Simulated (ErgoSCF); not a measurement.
# InHOF (SMILES [OH][In][F]): levels of theory compared

Wanted: a comparison of 4 runs (UHF/STO-3G, UHF/3-21G, UBP86/STO-3G, UBPW91(Ergo)/STO-3G) of InHOF. 

The results are computed with ErgoSCF 3.8.

3 further runs of the same task are left out: 3 that didn't finish.

**1. The system as given**

The species is InHOF (4 atoms), meant as a doublet with charge 0. As SMILES, `[OH][In][F]`. Geometry: a GFN2-xTB relaxation, a rough one for these elements and not checked as a minimum.

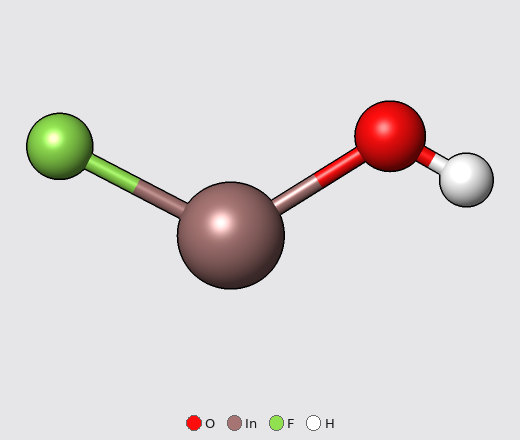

Viewed from a chosen angle; oxygen red, indium brown, fluorine green, hydrogen white.

**2. A single-point energy at UHF/STO-3G (run 1)**

job.ego reads:

```
set_nthreads("env")
spin_polarization = 1
scf.output_mulliken_pop = 1
scf.max_number_of_iterations = 120
tmpdir = "."
charge = 0
scf.use_diagonalization = 1
basis = "STO-3G"
molecule_inline
O  -1.82039207 -0.67869514 1.17189476
In 1.31290612 -0.26962612 -1.05140582
F  3.04302598 3.27861813 -1.46631409
H  -2.53555892 -2.33027798 1.34582515
EOF
run "HF"
```

The basis set STO-3G is read from a file made from the Basis Set Exchange's data (not shown).

Command:

```sh
$ ergo < job.ego
```

Standard output:

```text
[...]
INSC SCF_general constructor, number of basis functions: 38
[...]
INSC Energy   1 =      -5948.07498488193
[...]
INDE E_LUMO =          0.19326826838
[...]
INSC Energy  24 =      -5855.28202052812  ( diff     -0.000000000004547 )
[...]
RESC CONVERGED after  24 iterations.
RESC FINAL ENERGY:      -5855.28202052812
RESC FINAL <S2> =          0.81895887405
[...]
INSC SCF: dipole_moment_x [atomic units] =       0.11422184
INSC SCF: dipole_moment_y [atomic units] =      -0.94426152
INSC SCF: dipole_moment_z [atomic units] =      -0.30602826
[...]
```

Wall time 16 s (1 thread of Arm Neoverse V1, shared host); peak memory 0.26 GiB.

**3. A single-point energy at UHF/3-21G (run 2)**

geom.xyz reads:

```xyz
4

O     -0.963310    -0.359150     0.620140
In     0.694760    -0.142680    -0.556380
F      1.610300     1.734970    -0.775940
H     -1.341760    -1.233130     0.712180
```

ergo.in reads:

```
# HF on FHInO
set_nthreads(1)
scf.output_mulliken_pop = 1
spin_polarization = 1
scf.use_diagonalization = 1
basis = "3-21G"
tmpdir = "."
charge = 0
scf.max_number_of_iterations = 120
molecule "geom.xyz"
run "HF"
```

The basis set 3-21G is read from a file made from the Basis Set Exchange's data (not shown).

Command:

```sh
$ ergo ergo.in
```

Standard output:

```text
[...]
INSC SCF_general constructor, number of basis functions: 51
[...]
INSC Energy   1 =      -4734.13322679197
[...]
INDE E_LUMO =         -0.00952157099
[...]
INSC Energy  26 =      -5888.67957921985  ( diff     -0.000000000007276 )
[...]
RESC CONVERGED after  26 iterations.
RESC FINAL ENERGY:      -5888.67957921985
RESC FINAL <S2> =          0.77052454057
[...]
INSC SCF: dipole_moment_x [atomic units] =      -0.13064760
INSC SCF: dipole_moment_y [atomic units] =      -1.76146301
INSC SCF: dipole_moment_z [atomic units] =      -0.31785521
[...]
```

Run time: 21 s. Hardware: 1 thread of Arm Neoverse V1, shared host; peak memory 0.26 GiB.

Run 3 isn't shown in full; the table further down has it.

**4. The energy at UBPW91(Ergo)/STO-3G (run 4)**

run.inp reads:

```
set_nthreads(1)
molecule_inline
O     -1.82039207    -0.67869514     1.17189476
In     1.31290612    -0.26962612    -1.05140582
F      3.04302598     3.27861813    -1.46631409
H     -2.53555892    -2.33027798     1.34582515
EOF
XC.type = "GC2"
scf.use_diagonalization = 1
charge = 0
basis = "STO-3G"
tmpdir = "."
scf.max_number_of_iterations = 78
scf.convergence_threshold = 1e-06
spin_polarization = 1
scf.output_mulliken_pop = 1
run "BPW91"
```

The basis set STO-3G is read from a file made from the Basis Set Exchange's data (not shown).

Command:

```sh
$ ergo run.inp
```

Standard output:

```text
[...]
INDF Weighted mixed functional:
[...]
INSC Energy   1 =      -5943.82383455365
[...]
INDE E_LUMO =          0.01333451463
[...]
INSC Energy  45 =      -5858.22158690526  ( diff     -0.000000000014552 )
[...]
RESC CONVERGED after  45 iterations.
RESC FINAL ENERGY:      -5858.22158690526
RESC FINAL <S2> =          0.75495431883
[...]
INSC SCF: dipole_moment_x [atomic units] =      -0.20704543
INSC SCF: dipole_moment_y [atomic units] =      -0.52065385
INSC SCF: dipole_moment_z [atomic units] =       0.03630672
[...]
```

It took 15 s on 1 thread of Arm Neoverse V1, shared host; peak memory 0.26 GiB.

**5. All runs side by side**

```
run                level  integration grid  radint   energy (Eh)  dipole moment (D)   ⟨S²⟩  wall time
  1           UHF/STO-3G                 –       –  -5855.282021               2.54  0.819       16 s
  2            UHF/3-21G                 –       –  -5888.679579               4.56  0.771       21 s
  3         UBP86/STO-3G             Turbo   1e-11  -5858.367067               1.37  0.753       15 s
  4  UBPW91(Ergo)/STO-3G               GC2       –  -5858.221587               1.43  0.755       15 s
```

**6. What came out**

| quantity | value |
| --- | --- |
| run 4: total energy | -5858.22159 Eh |
| run 4: dipole moment | 1.43 D |
| run 4: ⟨S²⟩ | 0.755 |

In words: The dipole moment (its size) runs from 1.37 D (UBP86/STO-3G) to 4.56 D (UHF/3-21G). The two ends differ in method and basis. Totals of different functionals can't be ranked against each other. In runs 1, 3, 4 the basis is minimal, so the values are rough. In runs 1, 2, 3, 4 relativity is left out where basis or elements ask for it. All runs together took 67 s, the longest 21 s.
